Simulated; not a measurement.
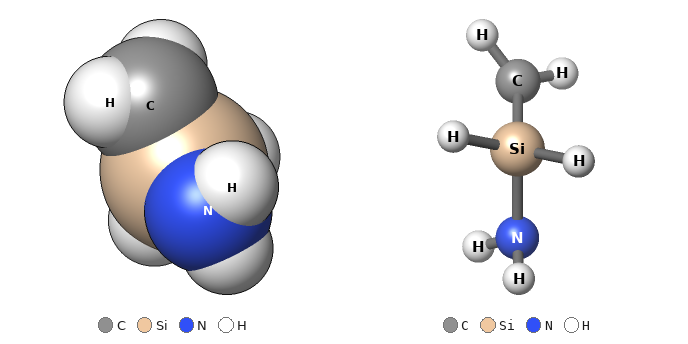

The same structure drawn twice, from different directions.

State: charge −1, singlet. The geometry was computed by an optimisation with PBE0-D4/def2-TZVPD. No frequency run is at hand to confirm it as a minimum.

### Give the formula.

CH₆NSi⁻, 9 atoms: 1 carbon, 6 hydrogen, 1 nitrogen and 1 silicon.

### How many atoms are distinct by symmetry?

9: 1 C, 1 Si, 1 N, 1 H, 1 H, 1 H, 1 H, 1 H, 1 H.

Time and hardware: the PBE0-D4/def2-TZVPD run behind this (9 atoms in its input) took 34 s on 2 threads of AMD EPYC 7R13. The host was shared, so the time is rough. The program was a development build.
